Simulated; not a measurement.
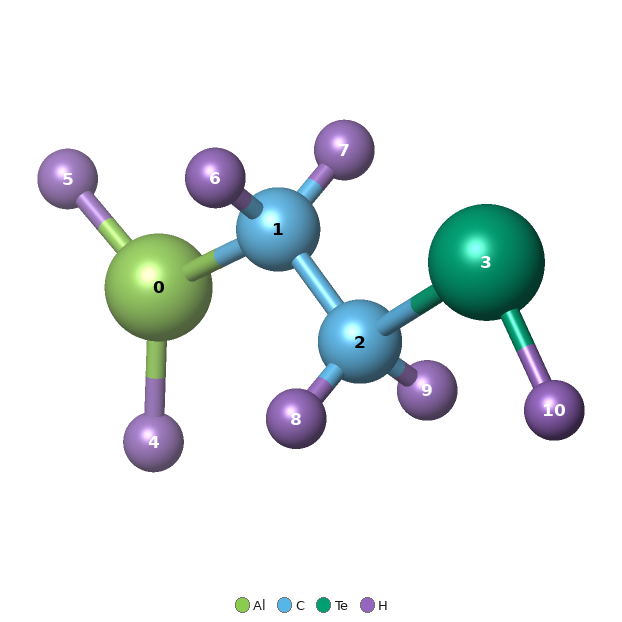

The picture shows the input geometry. Atoms are numbered from 0, in the order of the input.

Input:

```yaml
crystal:
  periodic: [false, false, false]
  atoms:
    - {symbol: Al, position_ang: [-1.021869, 1.867645, -0.044534]}
    - {symbol: C, position_ang: [-0.169747, 0.250255, 0.678371]}
    - {symbol: C, position_ang: [0.400307, -0.688194, -0.366119]}
    - {symbol: Te, position_ang: [1.303270, -2.417905, 0.578476]}
    - {symbol: H, position_ang: [-1.071027, 2.104679, -1.615157]}
    - {symbol: H, position_ang: [-1.657000, 2.928863, 0.952252]}
    - {symbol: H, position_ang: [-0.913981, -0.262028, 1.303519]}
    - {symbol: H, position_ang: [0.608828, 0.575493, 1.382054]}
    - {symbol: H, position_ang: [-0.365988, -1.066592, -1.041727]}
    - {symbol: H, position_ang: [1.180449, -0.215876, -0.962053]}
    - {symbol: H, position_ang: [1.772058, -3.133238, -0.844482]}
basis:
  gaussian: {orbitals: def2-SVP}
hamiltonian: {xc: {name: PBE}, dispersion: d4}
md: {timestep: 1 fs, n_steps: 30, ensemble: nvt_nose_hoover, temperature: 500, initial_velocities: maxwell_boltzmann, seed: 394}
```

It was started with:

```sh
dft run in.yaml --threads 4 --pin off --events-out ev --progress --plain --max-ram 10444MiB
```

Output (its end):

```
mean field -16066.02445957 eV, -590.4155089465 hartree, gradient 2.2e-5 eV, S^2 0.000000; 1 other end points of the search recorded, 0 dependent functions left out
the calculation of the forces begins
reference -16066.02450317 eV, -590.4155105489 hartree; 28, 28 occupied and 79, 79 virtual orbitals, 1235 factors
md step    30: t =    30.00 fs  T =   234.4 K  F+E_penalty+E_count = -16066.27591666 eV  E_kin = 0.272718 eV  conserved = -16066.01320930 eV  (29 SCF iters, 3 dispersion substeps)
Total energy: -16066.27596026 eV, -590.4247514265 hartree
Atom 0 at    -1.049362     1.765569    -0.031586 Å, force     0.451482     0.206330    -0.244906 eV/Å
Atom 1 at     0.050901     0.274828     0.754046 Å, force     0.251103     0.108179     0.618268 eV/Å
Atom 2 at     0.443690    -0.603080    -0.463553 Å, force    -0.476780    -0.279941     0.657438 eV/Å
Atom 3 at     1.280490    -2.404501     0.578639 Å, force    -0.263273     0.478387     0.220827 eV/Å
Atom 4 at    -0.609504     2.125395    -1.574391 Å, force    -0.177779    -0.102666     0.385709 eV/Å
Atom 5 at    -2.252312     2.626249     0.619541 Å, force     0.105817    -0.221638     0.058901 eV/Å
Atom 6 at    -0.546980    -0.346032     1.481357 Å, force    -0.006890     0.382925    -0.231323 eV/Å
Atom 7 at     0.987446     0.580312     1.385346 Å, force    -1.169965    -0.212226    -1.010660 eV/Å
Atom 8 at    -0.463044    -0.901014    -1.133856 Å, force     1.472058     0.394773     0.739915 eV/Å
Atom 9 at     1.294949    -0.104796    -0.972790 Å, force    -0.368322    -0.304672    -0.502687 eV/Å
Atom 10 at     1.616269    -3.320257    -0.738706 Å, force     0.182548    -0.449452    -0.691483 eV/Å
Dipole moment:    -0.067197     0.107109     0.000456 e Å
```

The run converged.

Cost: the run behind this (11 atoms in its input) took 30 s of wall time on 4 threads of Arm Neoverse V2. The host was shared with other jobs. The program was a development build.
